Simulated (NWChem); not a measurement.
## Run report: SiH2, single-point calculation

System: SiH2.
Method: PBE/jun-cc-pV(D+d)Z, RKS, dispersion D3(BJ) (NWChem 7.3.0).

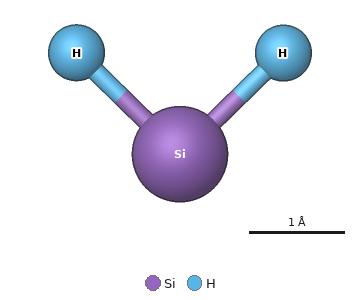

The input geometry (ball-and-stick view, seen on its broad side).

**The input**
```
echo
start nw
title "H2Si"
memory 2200 mb
charge 0

geometry units angstroms noautosym nocenter noautoz
  Si     0.842900     4.524350     1.057980
  H      2.102270     3.836350     1.575150
  H      0.148560     3.179530     0.867520
end

basis spherical bse
  Si library "jun-cc-pV(D+d)Z"
  H library "jun-cc-pV(D+d)Z"
end

dft
  xc xpbe96 cpbe96
  disp vdw 4
  grid fine
  convergence energy 1e-08
  maxiter 100
  mulliken
  print low
end

task dft energy
```

Machine: 1 thread of Intel Xeon (Sapphire Rapids), 16 GiB of memory available, shared host.

Launch command:
```bash
nwchem nw.nw > nw.out
```

**The program's output**
```
============================== echo of input deck ==============================
echo
start nw
title "H2Si"
memory 2200 mb
charge 0

geometry units angstroms noautosym nocenter noautoz
  Si     0.842900     4.524350     1.057980
  H      2.102270     3.836350     1.575150
  H      0.148560     3.179530     0.867520
end

basis spherical bse
  Si library "jun-cc-pV(D+d)Z"
  H library "jun-cc-pV(D+d)Z"
end

dft
  xc xpbe96 cpbe96
  disp vdw 4
  grid fine
  convergence energy 1e-08
  maxiter 100
  mulliken
  print low
end

task dft energy
================================================================================

             Northwest Computational Chemistry Package (NWChem) 7.3.0
             --------------------------------------------------------

           Job information
           ---------------

    nwchem branch   = 7.3.0
    use scalapack   = T
    input           = nw.nw
    prefix          = nw.
    data base       = ./nw.db
    status          = startup
    nproc           =        1

           Memory information
           ------------------

    heap     =     72089598 doubles =      550.0 Mbytes
    stack    =     72089595 doubles =      550.0 Mbytes
    global   =    144179200 doubles =     1100.0 Mbytes (distinct from heap & stack)
    total    =    288358393 doubles =     2200.0 Mbytes
    verify   = yes
    hardfail = no

           Directory information
           ---------------------

  0 permanent = .
  0 scratch   = .

                                NWChem Input Module
                                -------------------

                                       H2Si
                                       ----

 Scaling coordinates for geometry "geometry" by  1.889725989
 (inverse scale =  0.529177249)

                             Geometry "geometry" -> ""
                             -------------------------

 Output coordinates in angstroms (scale by  1.889725989 to convert to a.u.)

  No.       Tag          Charge          X              Y              Z
 ---- ---------------- ---------- -------------- -------------- --------------
    1 Si                  14.0000     0.84290000     4.52435000     1.05798000
    2 H                    1.0000     2.10227000     3.83635000     1.57515000
    3 H                    1.0000     0.14856000     3.17953000     0.86752000

      Atomic Mass
      -----------

      Si                27.976930
      H                  1.007825

 Effective nuclear repulsion energy (a.u.)       9.9562611935

            Nuclear Dipole moment (a.u.)
            ----------------------------
        X                 Y               Z
 ---------------- ---------------- ----------------
    26.5533524477   132.9550356388    32.6060692001

            XYZ format geometry
            -------------------
     3
 geometry
 Si                    0.84290000     4.52435000     1.05798000
 H                     2.10227000     3.83635000     1.57515000
 H                     0.14856000     3.17953000     0.86752000

 ==============================================================================
                                internuclear distances
 ------------------------------------------------------------------------------
       center one      |      center two      | atomic units |  angstroms
 ------------------------------------------------------------------------------
    2 H                |   1 Si               |     2.88257  |     1.52539
    3 H                |   1 Si               |     2.88264  |     1.52543
 ------------------------------------------------------------------------------
                         number of included internuclear distances:          2
 ==============================================================================

 ==============================================================================
                                 internuclear angles
 ------------------------------------------------------------------------------
        center 1       |       center 2       |       center 3       |  degrees
 ------------------------------------------------------------------------------
    2 H                |   1 Si               |   3 H                |    91.17
 ------------------------------------------------------------------------------
                            number of included internuclear angles:          1
 ==============================================================================

                      Basis "ao basis" -> "" (spherical)
                      -----
  [basis functions not shown]

 Summary of "ao basis" -> "" (spherical)
 ------------------------------------------------------------------------------
       Tag                 Description            Shells   Functions and Types
 ---------------- ------------------------------  ------  ---------------------
 Si                     jun-cc-pV(D+d)Z             11       27   5s4p2d
 H                      jun-cc-pV(D+d)Z              3        5   2s1p

  pbe96 is a nonlocal functional; adding pw91lda local functional.

                                 NWChem DFT Module
                                 -----------------

                                       H2Si

  Caching 1-el integrals
   Time after variat. SCF:      0.3

     ---------------------------------------------
      Total Density - Mulliken Population Analysis
     ---------------------------------------------

    Atom       Charge   Shell Charges
 -----------   ------   -------------------------------------------------------
    1 Si  14    13.70   2.00  2.01  0.95  0.85  0.02  6.00  0.93  0.81  0.06  0.00  0.07
    2 H    1     1.15   0.72  0.42  0.01
    3 H    1     1.15   0.72  0.42  0.01
   Time prior to 1st pass:      0.3

           Memory utilization after 1st SCF pass:
           Heap Space remaining (MW):       37.70            37697166
          Stack Space remaining (MW):       72.09            72089244

   convergence    iter        energy       DeltaE   RMS-Dens  Diis-err    time
 ---------------- ----- ----------------- --------- --------- ---------  ------
 d= 0,ls=0.0,diis     1   -290.4403622093 -3.00D+02  1.16D-02  7.49D-02     0.7
 d= 0,ls=0.0,diis     2   -290.4476665885 -7.30D-03  6.89D-03  1.66D-02     1.1
 d= 0,ls=0.0,diis     3   -290.4512097206 -3.54D-03  2.14D-03  3.14D-03     1.6
 d= 0,ls=0.0,diis     4   -290.4518871932 -6.77D-04  2.41D-04  6.30D-05     2.2
 d= 0,ls=0.0,diis     5   -290.4519002033 -1.30D-05  2.40D-05  9.23D-07     2.6
 d= 0,ls=0.0,diis     6   -290.4519003786 -1.75D-07  1.00D-06  7.77D-10     3.0
 d= 0,ls=0.0,diis     7   -290.4519003788 -1.89D-10  1.66D-07  2.32D-11     3.4

         Total DFT energy =     -290.451900378777
      One electron energy =     -421.697423980690
           Coulomb energy =      142.687536606169
    Exchange-Corr. energy =      -21.397374405021
 Nuclear repulsion energy =        9.956261193481

    Dispersion correction =       -0.000899792716

 Numeric. integr. density =       15.999999696963

     Total iterative time =      3.1s

     ---------------------------------------------
      Total Density - Mulliken Population Analysis
     ---------------------------------------------

    Atom       Charge   Shell Charges
 -----------   ------   -------------------------------------------------------
    1 Si  14    13.90   2.00  2.03  0.98  0.82  0.02  6.01  1.14  0.76  0.04  0.00  0.09
    2 H    1     1.05   0.72  0.32  0.01
    3 H    1     1.05   0.72  0.32  0.01

     -------------------------------------------
      Total Density - Lowdin Population Analysis
     -------------------------------------------

    Atom       Charge   Shell Charges
 -----------   ------   -------------------------------------------------------
    1 Si  14    13.91   2.00  1.84  0.94  0.68  0.16  5.95  1.11  0.96  0.13  0.00  0.13
    2 H    1     1.05   0.62  0.40  0.03
    3 H    1     1.05   0.62  0.40  0.03

 Task  times  cpu:        3.3s     wall:        3.3s
 Total times  cpu:        3.4s     wall:        3.4s
```

**Key numbers**

```csv
quantity,value
outcome,converged
total energy,−290.451900 hartree
dispersion energy,−0.000900 hartree
wall time,3.9 s
peak memory,0.12 GiB
```
